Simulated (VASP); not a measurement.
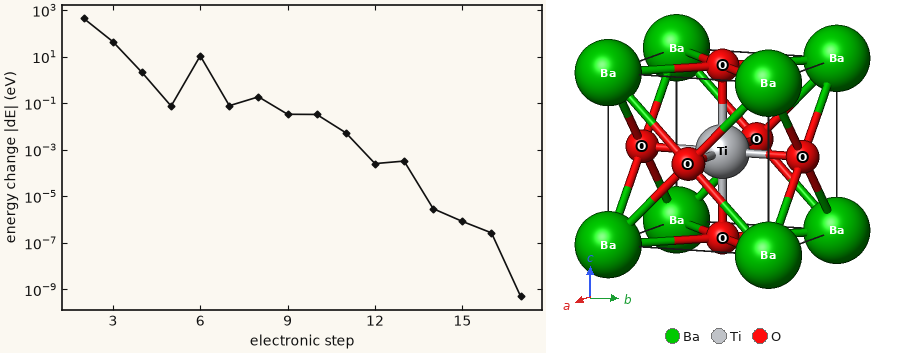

Beside the plot: the structure in its conventional cell.

The plot shows the electronic steps of a calculation: energy change |dE|.

BaTiO₃ (5 atoms in the cell), run with VASP.

INCAR
```
ENCUT = 520.000000
SIGMA = 0.020000
EDIFF = 1.00e-07
GGA = PE
PREC = Accurate
IBRION = -1
ISIF = 2
ISMEAR = -1
NBANDS = 28
NSW = 0
LASPH = .TRUE.
LCHARG = .FALSE.
LWAVE = .FALSE.
LREAL = .FALSE.
IVDW = 11
NELM = 84
```

KPOINTS
```
KPOINTS created by Atomic Simulation Environment
0
Gamma
6 6 6
0 0 0
```

POSCAR
```
Ba Ti O
 1.0000000000000000
     4.0340374855999999    0.0000000000000000    0.0000000000000000
     0.0000000000000000    4.0340374855999999    0.0000000000000000
     0.0000000000000000    0.0000000000000000    4.0340374855999999
 Ba  Ti  O
   1   1   3
Cartesian
  0.0000000000000000  0.0000000000000000  0.0000000000000000
  2.0170187427999999  2.0170187427999999  2.0170187427999999
  2.0170187427999999  2.0170187427999999  0.0000000000000000
  2.0170187427999999  0.0000000000000000  2.0170187427999999
  0.0000000000000000  2.0170187427999999  2.0170187427999999
```

Question: How did this run end?

Answer: The run converged; it took 17 steps. The energy change falls unevenly and jumps up by a factor of two or more twice on the way down, most sharply at step 6 (by a factor of about 100). The jump at step 6 comes where the charge density, held fixed for the first 5 steps, starts to be updated.

Question: What is the energy change at the start and at the end?

Answer: It starts near 400 and ends near 5 × 10⁻¹⁰ eV.

Time and hardware: the VASP run behind this (5 atoms in its input) needed 31 s of wall time on one MPI rank of Intel Xeon Platinum 8488C. The command was `mpirun -np 1 vasp_std`. The host was shared, so the time is rough.
